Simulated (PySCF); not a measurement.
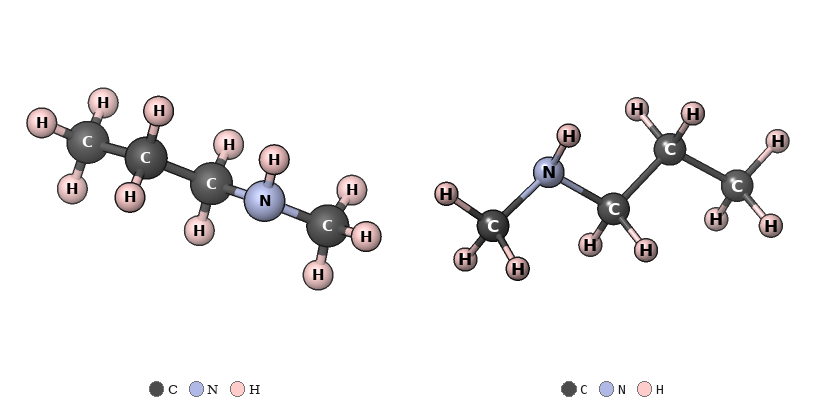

The same structure drawn twice, from different directions.

Computed geometry: PBE0-D3(BJ)/def2-SVP optimisation. No frequency run is at hand to confirm it as a minimum.

**What is the molecular formula?**

C4H11N, 16 atoms: 4 carbon, 11 hydrogen and 1 nitrogen.

**Give the symmetry (Schoenflies symbol).**

C1.

**How many bonds of each kind are drawn?**

10 C–H, 2 C–C, 2 C–N, 1 N–H.

**What is its SMILES?**

CCCNC

Time and hardware: the PBE0-D3(BJ)/def2-SVP geometry optimisation behind this (16 atoms in its input) took 65 s of wall time on one thread (processor not recorded).
